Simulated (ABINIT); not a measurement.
# Neighbours in PbO, shell by shell

PbO in the cubic space group F4̄3m, with a = 5.580 Å. Cell and atoms were relaxed with PBEsol in ABINIT.

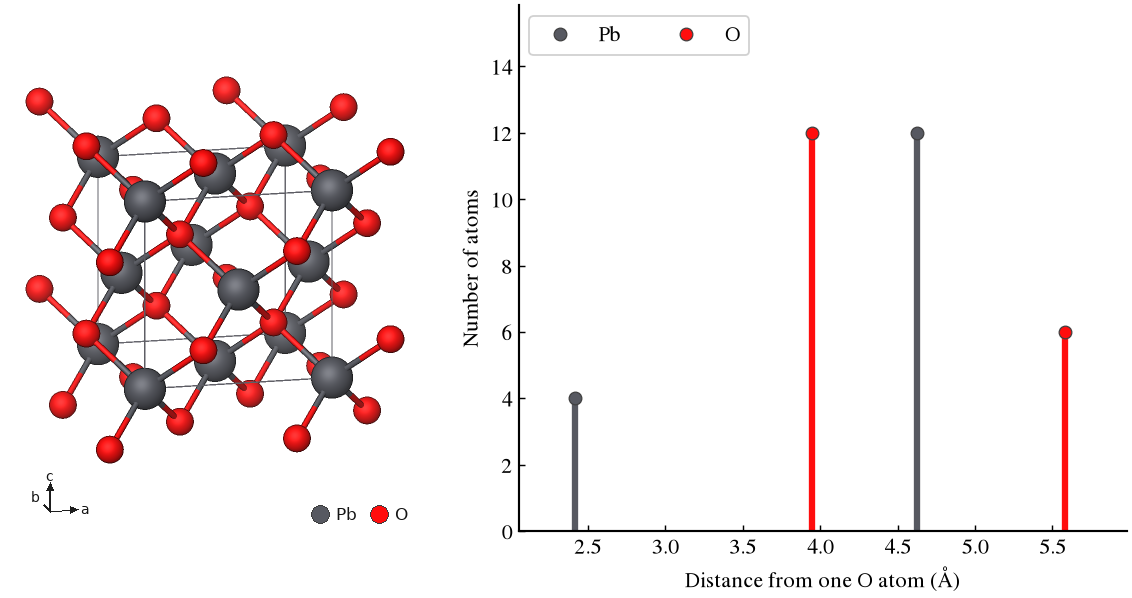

Counting outward from one O, the atoms come in shells: 4 Pb at 2.42 Å, 12 O at 3.95 Å, 12 Pb at 4.63 Å and 6 O at 5.58 Å. A pair distribution function has its peaks at these distances, each broadened by the atoms' motion. The nearest other O atoms lie 3.95 Å away, 1.63 times as far as the first shell.

| distance (Å) | element | atoms |
| --- | --- | --- |
| 2.416 | Pb | 4 |
| 3.945 | O | 12 |
| 4.626 | Pb | 12 |
| 5.580 | O | 6 |

The structure was constructed for the calculation and doesn't come from an experiment.

The run (ABINIT, relax cell and atoms, PBEsol, PbO, 2 atoms, k-mesh 8×8×8, cutoff 42 Ha) took 66 s on 4 MPI ranks of Arm Neoverse V1, shared host.
